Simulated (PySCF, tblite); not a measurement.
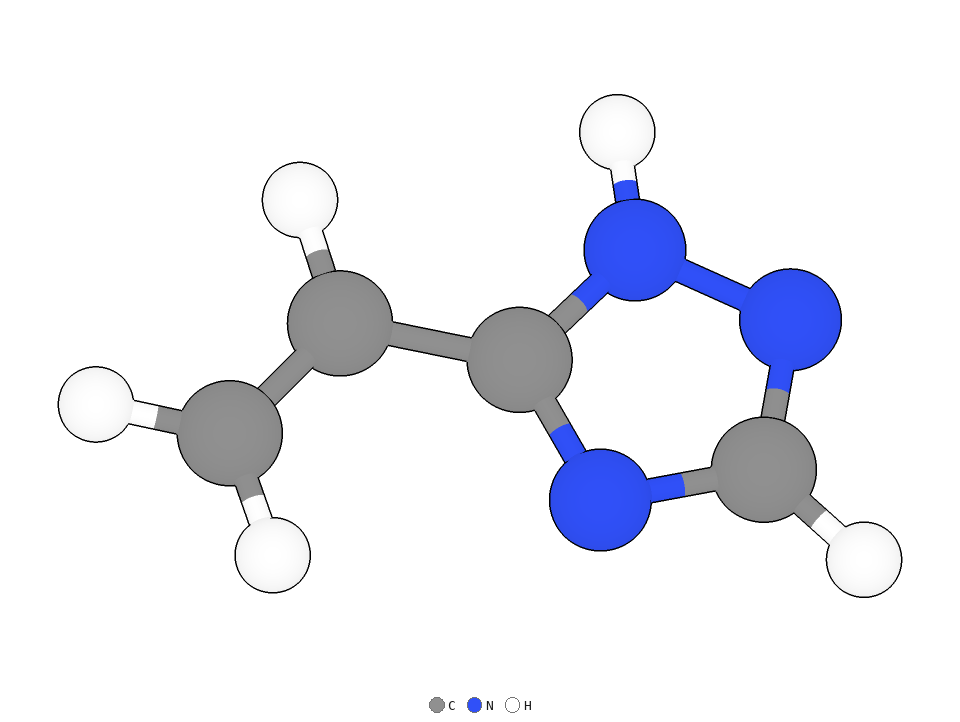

A ball-and-stick model of a molecule. Every bond is drawn as one stick, whatever its order.

The geometry was computed by an optimisation with GFN2-xTB. A GFN2-xTB frequency run at this geometry shows a minimum.

**Give the formula.**

C4H5N3, 12 atoms: 4 carbon, 5 hydrogen and 3 nitrogen.

**Name some functional groups or characteristic bonds that it holds.**

Among them: alkene.

**What is its SMILES?**

C=Cc1ncn[nH]1

The parts below concern this one geometry. Atoms keep their numbers from picture to picture.

### Geometry

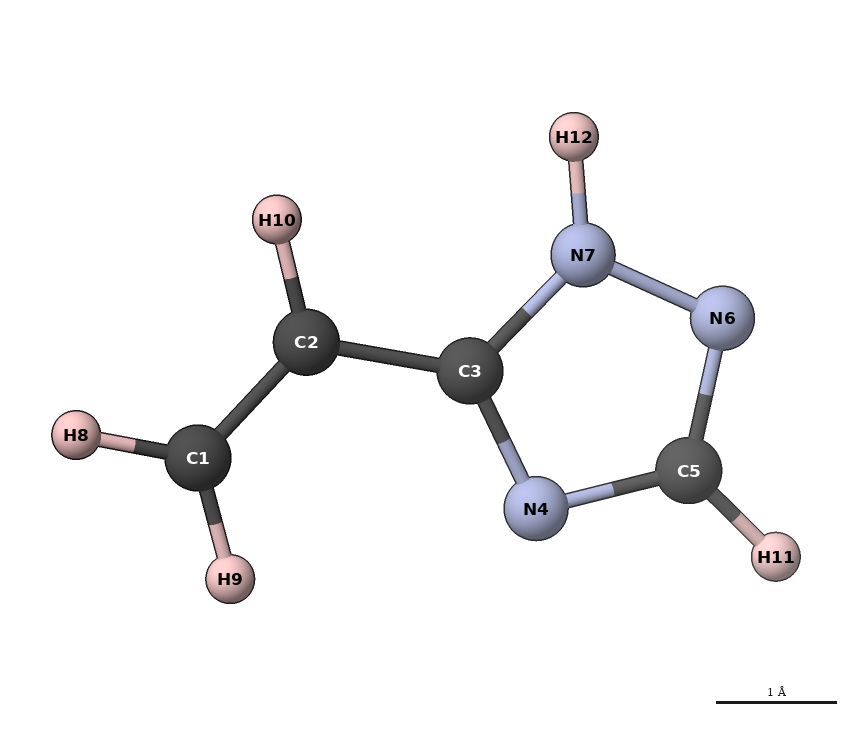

The atoms are numbered. A GFN2-xTB frequency run at this geometry shows a minimum.

Give these bond angles: C1–C2–C3, C2–C1–H8, C2–C1–H9, C2–C3–N4, C2–C3–N7, C3–N4–C5, C3–N7–N6, C3–N7–H12, N4–C3–N7, N4–C5–H11, N6–C5–H11, N6–N7–H12.

| angle | degrees |
| --- | --- |
| C1–C2–C3 | 122.6 |
| C2–C1–H8 | 121.9 |
| C2–C1–H9 | 120.4 |
| C2–C3–N4 | 127.6 |
| C2–C3–N7 | 123.8 |
| C3–N4–C5 | 104.0 |
| C3–N7–N6 | 109.8 |
| C3–N7–H12 | 129.6 |
| N4–C3–N7 | 108.6 |
| N4–C5–H11 | 123.0 |
| N6–C5–H11 | 122.8 |
| N6–N7–H12 | 120.6 |

### Electronic properties

A GFN2-xTB frequency run at this geometry shows a minimum. Method: PBE0/pcSseg-1, gas phase (PySCF 2.14.0).

**Give the HOMO energy (Kohn–Sham orbital) at this level.**

−7.09 eV.

**Estimate the dipole moment.**

2.87 D.

**What is the LUMO energy (Kohn–Sham orbital)?**

−1.22 eV.

### NMR shielding

The questions are on isotropic NMR shieldings of the N atoms. A GFN2-xTB frequency run at this geometry shows a minimum. Method: GIAO PBE0/pcSseg-1 NMR shielding, non-relativistic, gas phase (PySCF 2.14.0).

List the isotropic NMR shieldings of the N atoms.

```json
{"atom": "N4", "σ (ppm)": "−12.0"}
{"atom": "N6", "σ (ppm)": "−61.5"}
{"atom": "N7", "σ (ppm)": "43.1"}
```

### Ring current

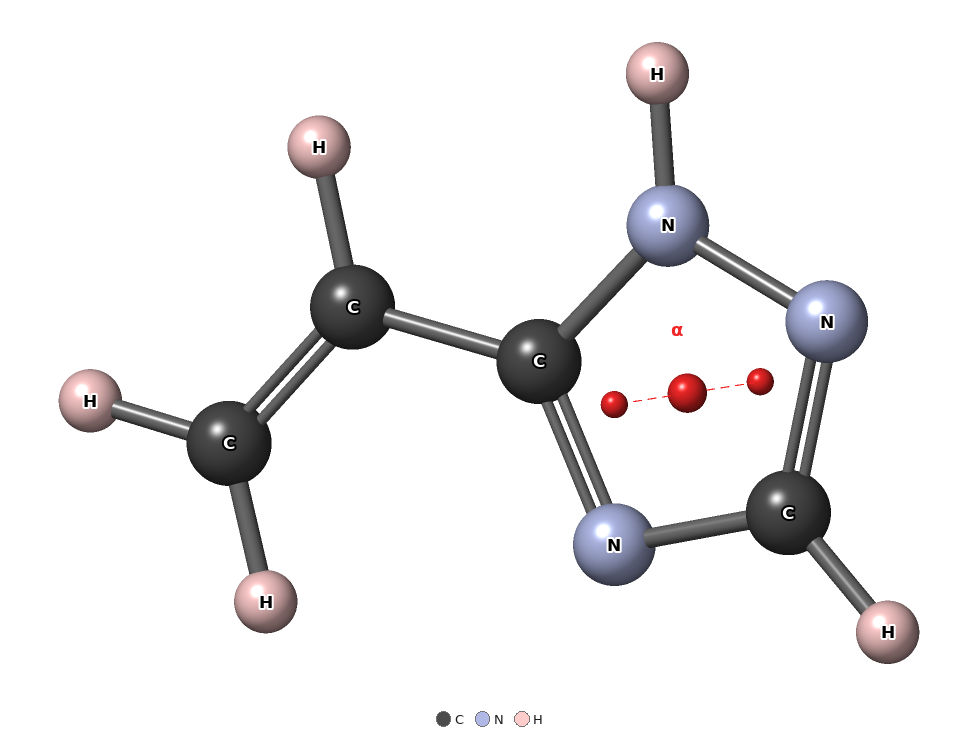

The small points mark where nucleus-independent chemical shifts (NICS) were computed: at the centre of each lettered ring and 1 Å above and below it. A GFN2-xTB frequency run at this geometry shows a minimum. Properties computed with GIAO PBE0/pcSseg-1 NMR shielding, non-relativistic, gas phase (PySCF 2.14.0).

Give NICS(0), NICS(1) and the out-of-plane component NICS(1)zz for each ring (means of the two sides).

```json
{"ring": "α", "members": "C2N3", "NICS(0)": "−12.4", "NICS(1)": "−11.6", "NICS(1)zz": "−30.8"}
```

Values in ppm.

**What do the values say about the ring currents?**

Ring α: diatropic, as in an aromatic ring. NICS is one index among several.

### Spin–spin coupling

A GFN2-xTB frequency run at this geometry shows a minimum. Method: B3LYP/pcJ-1 indirect spin-spin coupling, non-relativistic, gas phase (PySCF 2.14.0). Isotopes: 13C, 1H, 15N.

Give the spin–spin coupling constants of these pairs, with the number of bonds between them: C3/N7, N4/C5, C5/N6, N6/N7, C2/N4, N4/N6, N4/H11, N6/H11, N4/H12.

```tsv
pair	bonds apart	J (Hz)
C3, N7	1	−11.3
N4, C5	1	3.6
C5, N6	1	1.5
N6, N7	1	−12.8
C2, N4	2	−7.0
N4, N6	2	−1.1
N4, H11	2	−14.3
N6, H11	2	−18.3
N4, H12	3	0.6
```

Wall-clock times with 12 atoms in the input: PBE0/pcSseg-1 NMR shielding in PySCF, 18 s; B3LYP/pcJ-1 indirect spin-spin coupling in PySCF, 58 s. They ran on one thread of Arm Neoverse V1. The times give a sense of scale, and aren't a controlled comparison. The hosts were shared with other jobs.
